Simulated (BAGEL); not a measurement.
# BOF (fluoro(oxo)borane): HF/STO-3G (density fitting with qzvpp-jkfit)

What is the electronic atomisation energy of BOF (fluoro(oxo)borane) at HF/STO-3G (density fitting with qzvpp-jkfit)? 

Program for the calculation: BAGEL 1.2.2.

10 further runs of the same task are left out: 10 set aside as unsound or not needed.

### Step 1. The structure to begin with

The species is BOF (3 atoms), meant as a singlet with charge 0. As SMILES, `O=BF`. The shape is that of a PBE0-D4/def2-TZVP optimisation.

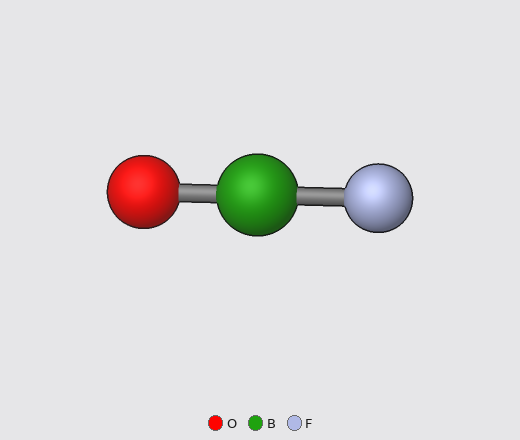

The structure, seen from a chosen angle (oxygen red, boron green, fluorine light blue).

### Step 2. The energy at HF/STO-3G (density fitting with qzvpp-jkfit)

Contents of calc.json:

```json
{ "bagel" : [

{
  "title" : "molecule",
  "basis" : "sto-3g",
  "df_basis" : "qzvpp-jkfit",
  "angstrom" : true,
  "geometry" : [
    { "atom" : "O", "xyz" : [       0.983100,      -0.565100,       0.479900 ] },
    { "atom" : "B", "xyz" : [       0.020300,      -0.011600,       0.009900 ] },
    { "atom" : "F", "xyz" : [      -1.003400,       0.576800,      -0.489800 ] }
  ]
},

{ "title" : "hf" },

{ "title" : "print", "file" : "orbitals.molden", "orbitals" : true }

]}
```

Command:

```
$ BAGEL_NUM_THREADS=1 BAGEL calc.json > calc.out
```

The log of the run:

```text
* using 1 threads per process

  ===============================================================
  ===============================================================

  *** Geometry ***

  { "atom" : "O", "xyz" : [      1.857790,     -1.067884,      0.906880 ] },
  { "atom" : "B", "xyz" : [      0.038361,     -0.021921,      0.018708 ] },
  { "atom" : "F", "xyz" : [     -1.896151,      1.089994,     -0.925588 ] },

  Number of auxiliary basis functions:      229

  Since a DF basis is specified, we compute 2- and 3-index integrals:
    o Being stored without compression. Storage requirement is 0.000 GB

  Number of basis functions:       15
  Number of electrons      :       22

    * METHOD: MOLECULE                             0.03

  *** RHF ***

  === Nuclear Repulsion ===
    51.4389501297

      * DIIS with orbital gradients will be used.

  === RHF iteration (sto-3g) ===
      0       -196.18309172          0.04817376           0.00
      1       -196.25542150          0.04016880           0.00
      2       -196.32688475          0.00328930           0.00
      3       -196.32785537          0.00112414           0.00
      4       -196.32805949          0.00031801           0.00
      5       -196.32807821          0.00004250           0.00
      6       -196.32807848          0.00000593           0.00
      7       -196.32807848          0.00000239           0.00
      8       -196.32807848          0.00000017           0.00
      9       -196.32807848          0.00000004           0.00
     10       -196.32807848          0.00000001           0.00
     11       -196.32807848          0.00000000           0.00
    * SCF iteration converged.

    * Permanent dipole moment:
           (    0.478472,    -0.275106,     0.233581) a.u.

    * METHOD: HF                                   0.05

    * METHOD: PRINT                                0.00

  ===============================================================
```

Run time: 0.2 s. Hardware: 1 thread of Arm Neoverse V1, shared host.

### Step 3. The B atom

Contents of input.json:

```json
{ "bagel": [

{
  "title": "molecule",
  "basis": "sto-3g",
  "df_basis": "qzvpp-jkfit",
  "angstrom": true,
  "geometry": [
    { "atom": "B", "xyz": [       0.000000,       0.000000,       0.000000 ] }
  ]
},

{
  "title": "uhf",
  "nopen": 1
},

{
  "title": "print",
  "file": "orbitals.molden",
  "orbitals": true
}

]}
```

Command:

```
$ BAGEL_NUM_THREADS=1 BAGEL input.json > input.out
```

The log of the run:

```text
* using 1 threads per process

  ===============================================================
  ===============================================================

  *** Geometry ***

  { "atom" : "B", "xyz" : [      0.000000,      0.000000,      0.000000 ] },

  Number of auxiliary basis functions:       75

  Since a DF basis is specified, we compute 2- and 3-index integrals:
    o Being stored without compression. Storage requirement is 0.000 GB

  Number of basis functions:        5
  Number of electrons      :        5

    * METHOD: MOLECULE                             0.01

  *** Open-shell HF ***

  === Nuclear Repulsion ===
     0.0000000000

      * DIIS with orbital gradients will be used.

  === UHF iteration (sto-3g) ===
      0        -24.14911660          0.00000000           0.00
    * SCF iteration converged.

    * S^2 (UHF) is 0.7500

    * Permanent dipole moment:
           (   -0.000000,    -0.000000,     0.000000) a.u.

    * METHOD: UHF                                  0.01

    * METHOD: PRINT                                0.00

  ===============================================================
```

Wall time 0.16 s (1 thread of Arm Neoverse V1, shared host).

### Step 4. The F atom at the same level

Contents of calc.json:

```json
{ "bagel": [

{
  "title": "molecule",
  "basis": "sto-3g",
  "df_basis": "qzvpp-jkfit",
  "angstrom": true,
  "geometry": [
    { "atom": "F", "xyz": [       0.000000,       0.000000,       0.000000 ] }
  ]
},

{ "title": "uhf", "nopen": 1 },

{ "title": "print", "file": "orbitals.molden", "orbitals": true }

]}
```

Run the same way, it converges to -97.98659 Eh (log not shown).

### Step 5. The O atom, same level

Contents of job.json:

```json
{ "bagel": [

{
  "title": "molecule",
  "basis": "sto-3g",
  "df_basis": "qzvpp-jkfit",
  "angstrom": true,
  "geometry": [
    { "atom": "O", "xyz": [       0.000000,       0.000000,       0.000000 ] }
  ]
},

{
  "title": "uhf",
  "nopen": 2
},

{
  "title": "print",
  "file": "orbitals.molden",
  "orbitals": true
}

]}
```

Run the same way, it converges to -73.80422 Eh (log not shown).

### Step 6. Outcome

At HF/STO-3G (density fitting with qzvpp-jkfit):

```
                     quantity          value
       molecule: total energy  -196.32808 Eh
      molecule: dipole moment         1.52 D
        molecule: HOMO energy      -10.65 eV
        molecule: LUMO energy       10.60 eV
      molecule: HOMO–LUMO gap       21.25 eV
         B atom: total energy   -24.14912 Eh
        B atom: dipole moment         0.00 D
                 B atom: ⟨S²⟩          0.750
         F atom: total energy   -97.98659 Eh
        F atom: dipole moment         0.00 D
                 F atom: ⟨S²⟩          0.750
         O atom: total energy   -73.80422 Eh
        O atom: dipole moment         0.00 D
                 O atom: ⟨S²⟩          2.000
electronic atomisation energy      10.562 eV
```

Taking the molecule apart into free atoms costs 10.56 eV (244 kcal/mol), before zero-point energy and without spin-orbit coupling. Hartree–Fock lacks the correlation of the bonding pairs, which as a rule makes this value much too low; in minimal bases other errors can mask that. In a minimal basis such a difference can be off by several eV, whatever the method.
